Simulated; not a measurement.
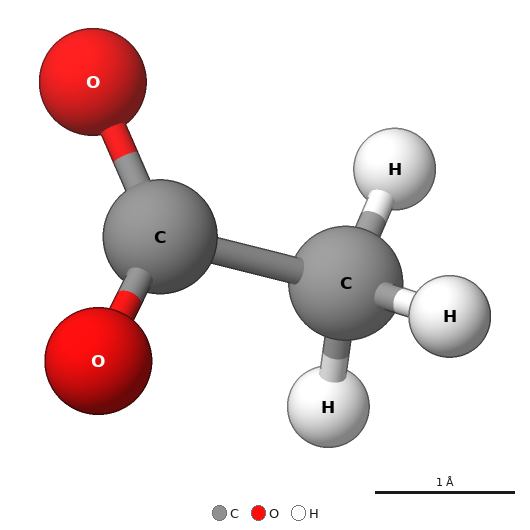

Ball-and-stick drawing of a structure. Every bond is drawn as one stick, whatever its order.

State: charge −1, singlet. The geometry was computed by an optimisation with PBE0-D4/def2-TZVPD. No frequency run is at hand to confirm it as a minimum.

Describe the molecule.

Formula C₂H₃O₂⁻. Coordination: 1 C tetrahedral; 1 C trigonal planar.

Run time: the PBE0-D4/def2-TZVPD relaxation behind this needed 13 s (wall time) on one NVIDIA H100 GPU, with 2 threads of AMD EPYC 7R13. Shared host and GPU; development build.
